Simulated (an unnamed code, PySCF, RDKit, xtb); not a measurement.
# TiH3S3F: ranking a sample of isomers, part 2 of 2

A sample of isomers of TiH3S3F is drawn. Aim: find which of them has the lowest free energy at 298.15 K, then its properties. The sample is small against all isomers, and the most stable one of this formula need not be in it. One structure proposed beforehand is put among the starts (marked given), to see whether the search confirms or beats it.

xtb, the unnamed code and PySCF; isolated molecules. The steps go on from the part before.

## 12. Free energies and the winner

Energies in kcal/mol from c927b; G adds the thermal terms to the CCSD(T)/def2-SVP + MP2/def2-TZVPP - MP2/def2-SVP energy. The columns left of the relaxed level are at the tight-binding geometries.

```
label                   SMILES     spin  HF/STO-3G  r2SCAN-D4/def2-SVP  PBE0-D4/def2-SVP  HF/def2-SVP  MP2/def2-SVP  CCSD(T)/def2-SVP + MP2/def2-TZVPP - MP2/def2-SVP     G  share at equilibrium     T1
c927b  [F][Ti]([SH])([SH])[SH]  singlet        0.0                 0.0               0.0          0.0           0.0                                               0.0   0.0               100.0 %  0.024
 c798  [F][Ti]([SH])([SH])[SH]  triplet      103.5                53.0              36.2         -6.9          52.8                                              46.5  46.0               < 0.1 %  0.021
```

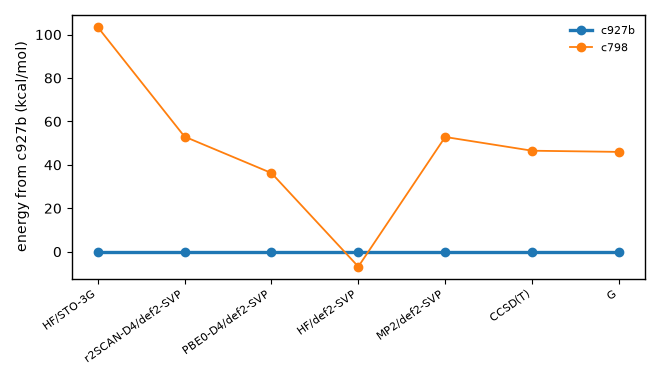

The finalists at each level, measured from c927b.

Lowest found: c927b, `[F][Ti]([SH])([SH])[SH]`, a singlet. Bond lengths: F1–Ti5 1.735 Å, S2–Ti5 2.256 Å, S3–Ti5 2.256 Å, S4–Ti5 2.256 Å, S2–H6 1.358 Å, S3–H7 1.358 Å, S4–H8 1.358 Å. Angles: F1–Ti5–S2 112.8°, F1–Ti5–S3 112.8°, F1–Ti5–S4 112.8°, S2–Ti5–S3 105.9°, S2–Ti5–S4 105.9°, S3–Ti5–S4 105.9°, Ti5–S2–H6 89.8°, Ti5–S3–H7 89.8°, Ti5–S4–H8 89.8°.

```xyz
8

F    -1.8659   -0.9864    0.3077
S     0.7026   -3.0677    0.7631
S     1.0966    0.5103    0.6539
S     0.1659   -1.2902   -2.3223
Ti   -0.1899   -1.1833   -0.0974
H    -0.4357   -3.7413    0.4551
H     0.3951    0.5206    1.8167
H    -0.7466   -0.3021   -2.5104
```

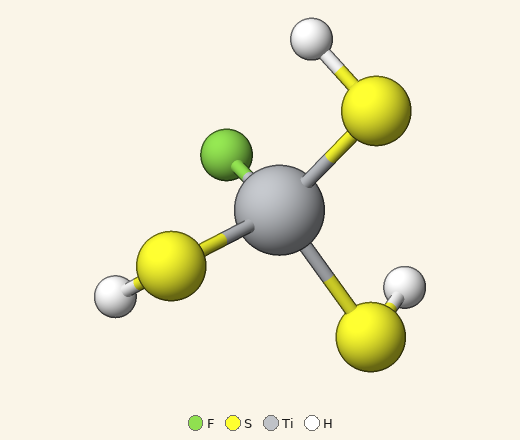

The lowest structure found, seen from a chosen angle (fluorine green, sulfur yellow, titanium light grey, hydrogen white).

## 13. Density, orbitals and dipole (PBE0/def2-TZVPD)

input.yaml

```yaml
basis:
  gaussian: {orbitals: def2-TZVPD}
crystal:
  periodic: [false, false, false]
  atoms:
    - {symbol: F, position_ang: [-1.865933, -0.986410, 0.307741]}
    - {symbol: S, position_ang: [0.702618, -3.067733, 0.763136]}
    - {symbol: S, position_ang: [1.096644, 0.510324, 0.653867]}
    - {symbol: S, position_ang: [0.165872, -1.290197, -2.322308]}
    - {symbol: Ti, position_ang: [-0.189932, -1.183335, -0.097425]}
    - {symbol: H, position_ang: [-0.435684, -3.741309, 0.455117]}
    - {symbol: H, position_ang: [0.395127, 0.520605, 1.816661]}
    - {symbol: H, position_ang: [-0.746565, -0.302056, -2.510351]}
hamiltonian: {xc: {name: PBE0}}
output: {forces: true, orbitals: {seedname: orbitals}}
```

On the command line:

```console
$ dft run input.yaml --threads 2 --pin off --max-ram 5220MiB --events-out events.jsonl --progress --plain --runs-dir runs
```

Log, shortened:

```text
Warning: RAYON_NUM_THREADS=2 ignored (pool sized by the plan → 2); use --threads N
Functional definition: PBE0
  name "PBE0"
[...]
1785 factors; their error is unknown
[...]
mean field -58375.44058173 eV, -2145.2578730838 hartree, gradient 2.1e-5 eV, S^2 0.000000; 0 other end points of the search recorded, 0 dependent functions left out
[...]
reference -58375.44064420 eV, -2145.2578753796 hartree; 41, 41 occupied and 212, 212 virtual orbitals, 1785 factors
Total energy: -58375.44064420 eV, -2145.2578753796 hartree
Atom 0 at    -1.865933    -0.986410     0.307741 Å, force    -0.548487     0.064478     0.132581 eV/Å
Atom 1 at     0.702618    -3.067733     0.763136 Å, force    -0.098316    -0.269717     0.038671 eV/Å
Atom 2 at     1.096644     0.510324     0.653867 Å, force     0.001390     0.159498     0.241791 eV/Å
Atom 3 at     0.165872    -1.290197    -2.322308 Å, force    -0.115095     0.135276    -0.228784 eV/Å
Atom 4 at    -0.189932    -1.183335    -0.097425 Å, force     0.348342    -0.040766    -0.084156 eV/Å
Atom 5 at    -0.435684    -3.741309     0.455117 Å, force     0.167672     0.070486     0.049012 eV/Å
Atom 6 at     0.395127     0.520605     1.816661 Å, force     0.112947     0.015588    -0.149987 eV/Å
Atom 7 at    -0.746565    -0.302056    -2.510351 Å, force     0.131547    -0.134842     0.000873 eV/Å
Dipole moment:    -0.198984     0.023411     0.048307 e Å
```

It took 17 s on 2 threads of Arm Neoverse V1, shared host; peak memory 1 GiB.

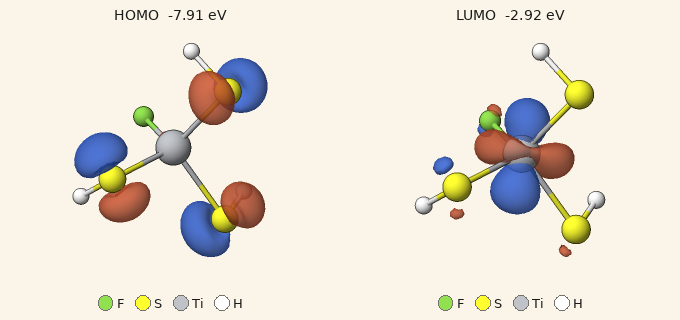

Frontier orbitals of this run, surfaces at ±0.2 Å^-3/2.

## 14. Electronic excitations (TD-CAM-B3LYP/def2-SVPD)

An in-house driver calls PySCF's response routines at TD-CAM-B3LYP/def2-SVPD; it has no typed input.

Log:

```text
coarse grid: 39120 points
cycle   1  E = -2145.1296304976  dE =  2.003e-01  |g| = 9.304e-01  |ddm| = 3.371e+00
cycle   2  E = -2139.8458713620  dE =  5.284e+00  |g| = 5.818e+00  |ddm| = 3.777e+00
cycle   3  E = -2145.2850486498  dE = -5.439e+00  |g| = 7.042e-01  |ddm| = 2.696e+00
cycle   4  E = -2145.3549461657  dE = -6.990e-02  |g| = 2.806e-01  |ddm| = 3.770e-01
cycle   5  E = -2145.3746005564  dE = -1.965e-02  |g| = 5.358e-02  |ddm| = 2.560e-01
cycle   6  E = -2145.3752455643  dE = -6.450e-04  |g| = 1.118e-02  |ddm| = 7.369e-02
cycle   7  E = -2145.3752896821  dE = -4.412e-05  |g| = 2.949e-03  |ddm| = 1.758e-02
cycle   8  E = -2145.3752945149  dE = -4.833e-06  |g| = 1.481e-03  |ddm| = 5.768e-03
final grid: 76216 points
cycle   9  E = -2145.3752526425  dE =  1.741e-06  |g| = 3.420e-03  |ddm| = 4.703e-03
cycle  10  E = -2145.3752344933  dE =  1.815e-05  |g| = 9.164e-03  |ddm| = 1.165e-02
cycle  11  E = -2145.3752557767  dE = -2.128e-05  |g| = 2.318e-04  |ddm| = 8.657e-03
cycle  12  E = -2145.3752558082  dE = -3.150e-08  |g| = 1.352e-04  |ddm| = 3.706e-04
cycle  13  E = -2145.3752558298  dE = -2.167e-08  |g| = 8.437e-05  |ddm| = 4.255e-04
cycle  14  E = -2145.3752558341  dE = -4.306e-09  |g| = 1.584e-05  |ddm| = 2.034e-04
cycle  15  E = -2145.3752558343  dE = -1.137e-10  |g| = 5.763e-06  |ddm| = 3.097e-05
converged SCF energy = -2145.3752558343

Static polarisability (au): isotropic 105.676, principal 81.359 117.824 117.845

Singlet excitations
state   eV       nm        f      main configurations
  1   3.6134    343.1   0.01504   H->L 0.86
  2   3.6142    343.0   0.01507   H->L+1 0.86
  3   3.8751    320.0   0.00058   H-1->L+1 0.33, H-2->L 0.33, H-1->L 0.08
  4   4.0112    309.1   0.02831   H-1->L 0.31, H-2->L+1 0.30, H-4->L+1 0.12
  5   4.0115    309.1   0.02834   H-1->L+1 0.30, H-2->L 0.30, H-4->L 0.12
  6   4.0825    303.7   0.00018   H-2->L+1 0.30, H-1->L 0.30, H-4->L 0.13
  7   4.2279    293.3   0.00113   H-4->L 0.29, H-3->L+1 0.29, H-2->L 0.13
  8   4.3422    285.5   0.00268   H-3->L 0.25, H-4->L+1 0.25, H->L+2 0.11

Triplet excitations (Tamm-Dancoff, eV): 3.1837 3.1838 3.3030
```

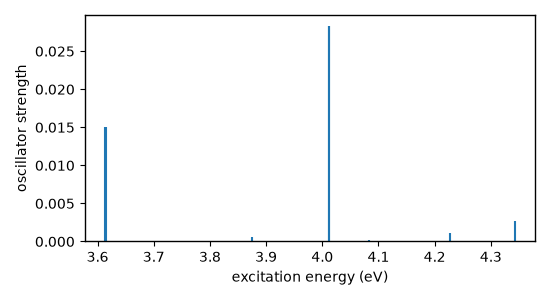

Vertical excitations as sticks.

The roots found:

```
excited state  energy (eV)  strength
            1        3.613    0.0150
            2        3.614    0.0151
            3        3.875    0.0006
            4        4.011    0.0283
            5        4.011    0.0283
            6        4.082    0.0002
            7        4.228    0.0011
            8        4.342    0.0027
```

## 15. NMR shieldings (GIAO PBE0/pcSseg-1)

An in-house driver calls PySCF's response routines at GIAO PBE0/pcSseg-1; it has no typed input.

Log:

```text
coarse grid: 39120 points
cycle   1  E = -2144.8172037152  dE =  2.482e-01  |g| = 9.420e-01  |ddm| = 3.020e+00
cycle   2  E = -2137.0777011173  dE =  7.740e+00  |g| = 7.524e+00  |ddm| = 3.293e+00
cycle   3  E = -2144.8810749876  dE = -7.803e+00  |g| = 8.856e-01  |ddm| = 2.616e+00
cycle   4  E = -2144.9785101975  dE = -9.744e-02  |g| = 3.798e-01  |ddm| = 4.289e-01
cycle   5  E = -2145.0091284148  dE = -3.062e-02  |g| = 5.528e-02  |ddm| = 2.613e-01
cycle   6  E = -2145.0094669139  dE = -3.385e-04  |g| = 2.418e-02  |ddm| = 4.125e-02
cycle   7  E = -2145.0096131920  dE = -1.463e-04  |g| = 1.443e-03  |ddm| = 2.148e-02
cycle   8  E = -2145.0096137445  dE = -5.525e-07  |g| = 7.608e-04  |ddm| = 2.258e-03
final grid: 76216 points
cycle   9  E = -2145.0096080804  dE =  1.274e-06  |g| = 2.583e-03  |ddm| = 2.649e-03
cycle  10  E = -2145.0095867379  dE =  2.134e-05  |g| = 1.017e-02  |ddm| = 9.204e-03
cycle  11  E = -2145.0096095677  dE = -2.283e-05  |g| = 1.637e-04  |ddm| = 7.290e-03
cycle  12  E = -2145.0096095737  dE = -6.064e-09  |g| = 3.527e-05  |ddm| = 1.817e-04
cycle  13  E = -2145.0096095741  dE = -3.320e-10  |g| = 1.983e-05  |ddm| = 4.211e-05
converged SCF energy = -2145.0096095741

GIAO shielding tensors (ppm)
atom      isotropic    diamagn.    paramagn.     s11        s22        s33       span
  0 F     -162.426     482.127    -644.553   -400.127   -399.853    312.702    712.829
  1 S       23.873    1057.253   -1033.380  -1032.996    383.887    720.727   1753.723
  2 S       24.041    1058.437   -1034.396  -1032.363    383.819    720.666   1753.028
  3 S       23.950    1057.870   -1033.919  -1032.559    383.730    720.681   1753.240
  4 Ti   -1398.483    1613.907   -3012.391  -2075.439  -1060.065  -1059.946   1015.493
  5 H       24.696      27.530      -2.833     20.465     24.992     28.631      8.166
  6 H       24.699      29.029      -4.330     20.472     24.992     28.634      8.163
  7 H       24.699      28.904      -4.205     20.469     24.992     28.636      8.167
```

Isotropic shieldings, averaged over atoms that the bond graph makes equivalent (absolute, not shifts):

```
     atoms  shielding (ppm)
        F1           -162.4
S2, S3, S4             24.0
       Ti5          -1398.5
H6, H7, H8            24.70
```

## 16. The cation at the same geometry (PBE0/def2-TZVPD)

input.yaml: that of step 13 with these lines changed.

```diff
@@ -1,3 +1 @@
-basis:
-  gaussian: {orbitals: def2-TZVPD}
 crystal:
@@ -13,3 +11,10 @@
     - {symbol: H, position_ang: [-0.746565, -0.302056, -2.510351]}
-hamiltonian: {xc: {name: PBE0}}
-output: {forces: true, orbitals: {seedname: orbitals}}
+basis:
+  gaussian:
+    orbitals: def2-TZVPD
+magnetization:
+  spin_polarized: true
+  initial_magnetization: 1
+hamiltonian:
+  xc: pbe0
+total_charge: 1
```

On the command line:

```console
$ dft run input.yaml --threads 2 --pin off --max-ram 5220MiB --events-out events.jsonl --progress --plain --runs-dir runs
```

Log:

```text
Warning: RAYON_NUM_THREADS=2 ignored (pool sized by the plan → 2); use --threads N
[... 2 set-up lines as earlier in the session ...]
  parameter a = 0.25
  parameter kappa = 0.804
  parameter beta = 0.06672455060314922
  exchange = (1 - a)*pbe_x(kappa = kappa, mu = beta*pi^2/3) + a*exact_x
  correlation = pbe_c(beta = beta)
1785 factors; their error is unknown
mean field evaluation 1: about -58356.3900 eV, gradient 5.0e1 eV
mean field evaluation 2: about -58295.3416 eV, gradient 1.2e2 eV
mean field evaluation 4: about -58362.3717 eV, gradient 3.0e1 eV
mean field evaluation 8: about -58365.6127 eV, gradient 1.7e-1 eV
mean field evaluation 16: about -58365.8111 eV, gradient 4.3e-3 eV
mean field evaluation 32: about -58365.6191 eV, gradient 9.8e-1 eV
mean field -58365.81108267 eV, -2144.9039955206 hartree, gradient 2.2e-5 eV, S^2 0.805703; 4 other end points of the search recorded, 0 dependent functions left out
reference -58365.81113503 eV, -2144.9039974447 hartree; 41, 40 occupied and 212, 213 virtual orbitals, 1785 factors
Total energy: -58365.81113503 eV, -2144.9039974447 hartree
```

It took 42 s on 2 threads of Arm Neoverse V1, shared host; peak memory 1.3 GiB.

Difference from the parent: 9.63 eV.

## 17. The anion at the same geometry (PBE0/def2-TZVPD)

input.yaml: that of step 16 with these lines changed.

```diff
@@ -14,2 +14,3 @@
     orbitals: def2-TZVPD
+total_charge: -1
 magnetization:
@@ -19,2 +20,3 @@
   xc: pbe0
-total_charge: 1
+scf:
+  lower_state_search: off
```

On the command line:

```console
$ dft run input.yaml --threads 2 --pin off --max-ram 5220MiB --events-out events.jsonl --progress --plain --runs-dir runs
```

Log, shortened:

```text
Warning: RAYON_NUM_THREADS=2 ignored (pool sized by the plan → 2); use --threads N
[... 2 set-up lines as earlier in the session ...]
[...]
1785 factors; their error is unknown
[...]
mean field -58377.10564891 eV, -2145.3190631742 hartree, gradient 1.7e-6 eV, S^2 0.753728; 0 other end points of the search recorded, 0 dependent functions left out
reference -58377.10570763 eV, -2145.3190653321 hartree; 42, 41 occupied and 211, 212 virtual orbitals, 1785 factors
Total energy: -58377.10570763 eV, -2145.3190653321 hartree
Checks for a lower state left out: stability, starts, cluster_reference, orbital_swaps, neighbouring_geometries, increment
```

Run time: 35 s. Hardware: 2 threads of Arm Neoverse V1, shared host; peak memory 1.3 GiB.

Parent less the species with the added electron: 1.67 eV.

## 18. The triplet at the same geometry (PBE0/def2-TZVPD)

input.yaml

```yaml
crystal:
  periodic: [false, false, false]
  atoms:
    - symbol: F
      position_ang: [-1.865933, -0.986410, 0.307741]
    - symbol: S
      position_ang: [0.702618, -3.067733, 0.763136]
    - symbol: S
      position_ang: [1.096644, 0.510324, 0.653867]
    - symbol: S
      position_ang: [0.165872, -1.290197, -2.322308]
    - symbol: Ti
      position_ang: [-0.189932, -1.183335, -0.097425]
    - symbol: H
      position_ang: [-0.435684, -3.741309, 0.455117]
    - symbol: H
      position_ang: [0.395127, 0.520605, 1.816661]
    - symbol: H
      position_ang: [-0.746565, -0.302056, -2.510351]
basis:
  gaussian: {orbitals: def2-TZVPD}
magnetization: {spin_polarized: true, initial_magnetization: 2}
hamiltonian: {xc: {name: PBE0}}
```

On the command line:

```console
$ dft run input.yaml --threads 2 --pin off --max-ram 5220MiB --events-out events.jsonl --progress --plain --runs-dir runs
```

Log, shortened:

```text
Warning: RAYON_NUM_THREADS=2 ignored (pool sized by the plan → 2); use --threads N
[... 7 set-up lines as earlier in the session ...]
1785 factors; their error is unknown
mean field evaluation 1: about -58367.3344 eV, gradient 3.5e1 eV
mean field evaluation 2: about -58325.1649 eV, gradient 9.1e1 eV
mean field evaluation 4: about -58372.1252 eV, gradient 6.5e0 eV
mean field evaluation 8: about -58372.3343 eV, gradient 3.0e-1 eV
mean field evaluation 16: about -58372.5403 eV, gradient 2.5e-2 eV
mean field evaluation 32: about -58372.5428 eV, gradient 3.3e-5 eV
mean field evaluation 64: about -58372.5425 eV, gradient 1.6e-3 eV
mean field -58372.54277558 eV, -2145.1513806718 hartree, gradient 7.2e-6 eV, S^2 2.010945; 6 other end points of the search recorded, 0 dependent functions left out
reference -58372.54284211 eV, -2145.1513831170 hartree; 42, 40 occupied and 211, 213 virtual orbitals, 1785 factors
Total energy: -58372.54284211 eV, -2145.1513831170 hartree
```

Run time: 3.8 min. Hardware: 2 threads of Arm Neoverse V1, shared host; peak memory 1.8 GiB.

It lies 2.90 eV above the singlet.

## 19. Results

What follows sums up all 2 parts.

```
                                           quantity                                                                  value
                             lowest structure found                                       [F][Ti]([SH])([SH])[SH], singlet
                                      next finalist            [F][Ti]([SH])([SH])[SH], triplet, 46.0 kcal/mol higher in G
          share at equilibrium, among the finalists                                                                100.0 %
                                             funnel  8 starts, 4 minima at GFN2-xTB, 4 screening runs, 3 relaxed, 2 ranked
                    dipole moment (PBE0/def2-TZVPD)                                                                 0.99 D
                      HOMO energy (PBE0/def2-TZVPD)                                                               -7.91 eV
                      LUMO energy (PBE0/def2-TZVPD)                                                               -2.92 eV
                    HOMO–LUMO gap (PBE0/def2-TZVPD)                                                                4.98 eV
         lowest excitation (TD-CAM-B3LYP/def2-SVPD)                                                    3.61 eV (f = 0.015)
lowest triplet excitation, same level, Tamm-Dancoff                                                                3.18 eV
                         vertical ionisation energy                                                                9.63 eV
                         vertical electron affinity                                                                1.67 eV
                      vertical triplet less singlet                                                               +2.90 eV
```

**Reading.** The search ends on `[F][Ti]([SH])([SH])[SH]`. Among the finalists first place is clear (46.0 kcal/mol); structures outside the list aren't covered. HF/STO-3G, r2SCAN-D4/def2-SVP, PBE0-D4/def2-SVP and MP2/def2-SVP already put its bonding pattern lowest among the structures in one piece; HF/def2-SVP favours the triplet [F][Ti]([SH])([SH])[SH]. A large T1 diagnostic among the finalists warns that one reference determinant may not suffice. It concerns: the winner. The structure proposed beforehand is the winner. The search is not exhaustive (a finite list of starts, one conformer a finalist), so a lower isomer can't be ruled out. Only 1 drawn pattern was tried, so whole families of isomers are missing, and the result ranks this sample alone. The lowest isomer need not be the one that is made and kept in a bottle, which depends on barriers.
